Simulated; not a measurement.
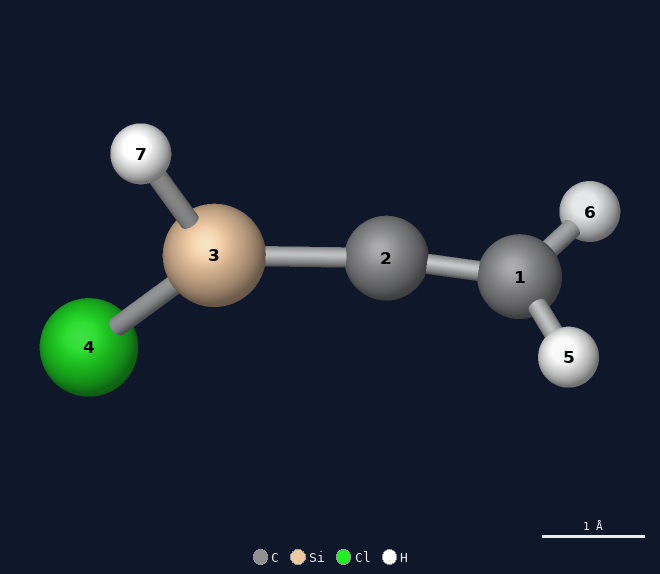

The atoms are numbered. Computed geometry: PBE-D4/def2-SVP optimisation. No frequency run is at hand to confirm it as a minimum.

Estimate the angles C2–C1–H5, C2–C1–H6, H5–C1–H6, C1–C2–Si3, C2–Si3–Cl4, C2–Si3–H7, Cl4–Si3–H7.

```
     angle  degrees
  C2–C1–H5    122.9
  C2–C1–H6    121.7
  H5–C1–H6    115.5
 C1–C2–Si3    170.3
C2–Si3–Cl4    121.7
 C2–Si3–H7    123.2
Cl4–Si3–H7    112.2
```

Run time: the run behind this (7 atoms in its input) took 15 s (wall time) on 2 threads of Arm Neoverse V2. The host was shared, and the program was a development build.
